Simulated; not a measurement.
# Band gap of SnH2C (chair-type functionalised monolayer) from density functionals to GW, part 2 of 2

Which level of theory is worth its cost for the gap of SnH2C (chair-type functionalised monolayer)?

Density functionals, hybrids and G0W0, plane waves, PAW. Known limits of the many-body steps: not at the basis limit; coarse mesh for a sheet; no spin-orbit coupling.

So far. Step 5 (HSE06 on the 6×6×1 mesh): The gap stands +0.89 eV against PBE. Step 6 (PBE0 on the 6×6×1 mesh): The gap stands +1.57 eV against PBE.

In doubt: masses and optical values from hybrid runs of this build are listed as unsure (step 8), which bears on the screening that GW takes from such a start.

## 7. G0W0@PBE, 6×6×1 mesh, 659 empty bands, screening to 90 eV, PAW set soft_1 files

G0W0 replaces the xc potential by the self-energy, built once from these orbitals. Only a window of levels is corrected, while the sums run over the empty bands that the input names. This step takes PAW set soft_1 files.

This step: G0W0 on PBE, plane waves, PAW; PAW set soft_1.

Input file input.yaml:

```yaml
crystal:
  lattice:
    - [3.6052135561, 0.0, 0.0]
    - [-1.8026067781, 3.1222065257, 0.0]
    - [0.0, 0.0, 30.2]
  atoms:
    - { symbol: C, position: [0.3333333333, 0.6666666667, 0.5214790811] }
    - { symbol: Sn, position: [0.6666666667, 0.3333333333, 0.4994250545] }
    - { symbol: H, position: [0.3333333333, 0.6666666667, 0.5579564169] }
    - { symbol: H, position: [0.6666666667, 0.3333333333, 0.4420435831] }
  periodic: [true, true, false]
kpoints:
  mp_grid: { grid: [6, 6, 1] }
hamiltonian:
  xc: pbe
  pseudopotentials: { kind: paw, paw: { folder: soft_1 } }
scf:
  occupations: { method: fixed }
  convergence: { dr2_threshold: 1.0e-10 }
gw:
  n_empty_bands: 659
  ecut_chi: 90.0
  qp_bands: [v2, c2]
  qp_kpoints: band_edges
  screening: { model: contour_deformation }
```

Command:

```
> dft run input.yaml --threads 4 --pin off --max-ram 17510MiB --backend cpu --events-out ev --progress --plain --runs-dir out
```

Numbers of over 12 decimals in the logs are rounded to 6 here.

What it wrote:

```text
[...]
Crystal: 4 atoms, lattice volume = 339.938 Å³
Basis set: ecut = 420 eV, 6557 PW (Γ)
Bands: 14, of which v1, the nominal top of the filled ones, is band 10 counted from 1 (9 counted from 0)
Symmetry: 6 space group operations
[...]
k-points: 7 of 36 (time reversal used)
[...]
1    12     -0.6229    -3.6252    -2.0215    -6.1994  0.8483    -0.0630    -0.0701  root
[...]
3     9     -7.2339   -16.5062     2.3119   -12.8333  0.7444    -8.6790    -8.5948  root
     3    10     -6.4526   -17.3186     1.8924   -14.5321  0.7429    -7.3743    -7.3466  root
     3    11     -1.6272    -7.6752    -3.3641   -11.7980  0.7861    -0.8513    -0.8685  root
     3    12     -0.1101    -5.8593    -3.4304   -10.1806  0.7908     0.8072     0.7808  root
[key lines of the parts left out:]
SCF converged after 12 iterations
Free energy (F): -6305.628096 eV
Fermi energy:    -4.908691 eV
```

The job ended after 8.1 min (4 threads of Arm Neoverse V1, shared host; peak memory 7.6 GiB).

Numbers from this step:

```yaml
bands_summed: 669
plane_waves_in_the_screening_matrix: 665
g0w0_gap_on_the_mesh: 3.673 eV
k_of_the_valence_top: 0, 0, 0
k_of_the_conduction_bottom: 0, 0, 0
starting_gap_on_the_mesh: 2.159 eV
least_direct_g0w0_gap_on_the_computed_points: 3.673 eV
```

The gap on the mesh goes from 2.16 eV to 3.67 eV, a correction of +1.51 eV. Between the two edge states, bare exchange in place of the xc potential would open the gap by 5.90 eV, and correlation takes back 4.38 eV.

## 8. G0W0@HSE06, 6×6×1 mesh, 306 empty bands, screening to 54 eV, PAW set soft_1 files

One-shot GW remembers its start. Another functional's orbitals and levels show by how much. Bands and cutoff are not those of the step before, so part of the change comes from them.

This step: G0W0 on HSE06, plane waves, PAW; PAW set soft_1.

input.yaml, as its differences from that of step 7:

```diff
@@ -14,3 +14,3 @@
 hamiltonian:
-  xc: pbe
+  xc: hse06
   pseudopotentials: { kind: paw, paw: { folder: soft_1 } }
@@ -18,6 +18,5 @@
   occupations: { method: fixed }
-  convergence: { dr2_threshold: 1.0e-10 }
 gw:
-  n_empty_bands: 659
-  ecut_chi: 90.0
+  n_empty_bands: 306
+  ecut_chi: 54.0
   qp_bands: [v2, c2]
```

What it wrote:

```text
[...]
Crystal: 4 atoms, lattice volume = 339.938 Å³
Basis set: ecut = 420 eV, 6557 PW (Γ)
Bands: 14, of which v1, the nominal top of the filled ones, is band 10 counted from 1 (9 counted from 0)
Symmetry: 6 space group operations
[...]
k-points: 7 of 36 (time reversal used)
[...]
1    11     -1.2817    -5.0017    -2.2633    -7.9680  0.8524    -0.5718    -0.5787  root
     1    12     -0.3578    -3.5771    -1.5334    -5.6070  0.8913     0.1413     0.1386  root
[...]
3     9     -8.0192   -16.5461     2.1071   -13.6331  0.7926    -8.8376    -8.8251  root
     3    10     -7.1048   -17.3391     1.9021   -15.1439  0.7889    -7.3994    -7.3980  root
     3    11     -1.2560    -7.2292    -2.9390   -11.0096  0.8277    -0.4036    -0.4146  root
     3    12      0.3635    -5.4409    -2.8804    -9.2071  0.8359     1.2621     1.2492  root
[key lines of the parts left out:]
Free energy (F): -6309.872046 eV
Fermi energy:    -5.403575 eV
```

It took 5.8 min on 4 threads; peak memory 2.1 GiB.

Numbers from this step:

| Quantity | Value |
| --- | --- |
| bands summed | 316 |
| plane waves in the screening matrix | 301 |
| G0W0 gap on the mesh | 4.059 eV |
| k of the valence top | 0, 0, 0 |
| k of the conduction bottom | 0, 0, 0 |
| starting gap on the mesh | 3.044 eV |
| least direct G0W0 gap on the computed points | 4.059 eV |

Against the run with 6×6×1 mesh, 659 empty bands, screening to 90 eV, PAW set soft_1 files on PBE, the gap moves by +0.39 eV, while the start moved by +0.89 eV.

## 9. Gap and cost by level

Times are wall times on 4 threads of Arm Neoverse V1, shared host, good to a factor of about two. G0W0 rows are gaps on the mesh, lowered by the amount that the mesh misses the start's edges, a rough step that assumes the same correction there, and left as they are where G0W0 moved an edge. Each GW time includes its own self-consistent start, and the row with a band path holds that path's cost.

| level | mesh | empty bands, cutoff | gap (eV) | least direct gap (eV) | time |
| --- | --- | --- | --- | --- | --- |
| PBE | 6×6×1 | - | 2.16 | 2.16 | 4.1 s |
| PBE+SOC | 9×9×1 | - | 2.12 | 2.12 | 28 s |
| r2SCAN | 9×9×1 | - | 2.48 | 2.48 | 8.9 s |
| HSE06 | 6×6×1 | - | 3.04 | 3.04 | 73 s |
| PBE0 | 6×6×1 | - | 3.73 | 3.73 | 75 s |
| G0W0@PBE | 6×6×1 | 659, 90 eV | 3.67 | - | 8.1 min |
| G0W0@HSE06 | 6×6×1 | 306, 54 eV | 4.06 | - | 5.8 min |

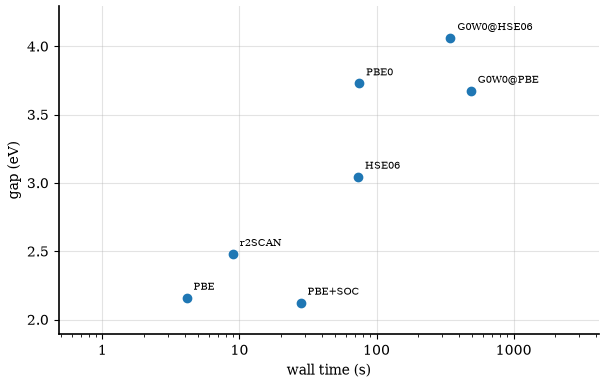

Gap against wall time for each level.

## 10. What came out

| Item | Value |
| --- | --- |
| PBE | 2.16 eV |
| PBE+SOC | 2.12 eV |
| r2SCAN | 2.48 eV |
| HSE06 | 3.04 eV |
| PBE0 | 3.73 eV |
| G0W0@PBE | 3.67 eV (669 bands) |
| G0W0@HSE06 | 4.06 eV (316 bands) |
| how G0W0 is read | gap on the mesh, lowered by the amount that the mesh misses the start's edges, a rough step that assumes the same correction there |
| known limits | not at the basis limit; coarse mesh for a sheet; no spin-orbit coupling |

**Reading.** The lowest rung within 0.25 eV of G0W0@PBE is PBE0 (3.73 eV), though that yardstick moves with the start of G0W0. Of the functionals, PBE0 lies nearest G0W0@PBE (+0.05 eV), at 0.15 times its time. The G0W0 values span 0.39 eV over their starting points, which themselves span 0.89 eV; the highest and lowest are at different counts of bands, so the spread is not like for like. PBE0 lies 0.68 eV above HSE06, from the long-range exchange that HSE06 screens away. Spin-orbit coupling changes the PBE gap by −0.04 eV; only rows marked SOC hold it. The G0W0 rows differ in bands and cutoff, so their differences hold a basis part of either sign. Bands and cutoff are finite, so the gap is not at the basis limit. The miss can reach some tenths of an eV and take either sign; the mesh is an error of its own. The mesh in the plane is coarse for a sheet; gap and any exciton binding can still move on denser ones.

[Paths, hosts, dates, memory and timing lines, banners, echoed tables and standing remarks are left out of the program output.]

[Logs are printed without paths, hosts, clocks, repeated set-up lines and the standing remarks that a program may print on its own settings, such as how far it seeks lower states.]

[Runs of the session that timed out or met a known fault of the program may be left out.]

[Cells called generated may have been cut or substituted from an entry of the Crystallography Open Database or the Materials Project.]

[Hosts, paths, dates, database ids (printed as entryN), source tags and the programs' standing remarks are cut or masked in the printed files.]
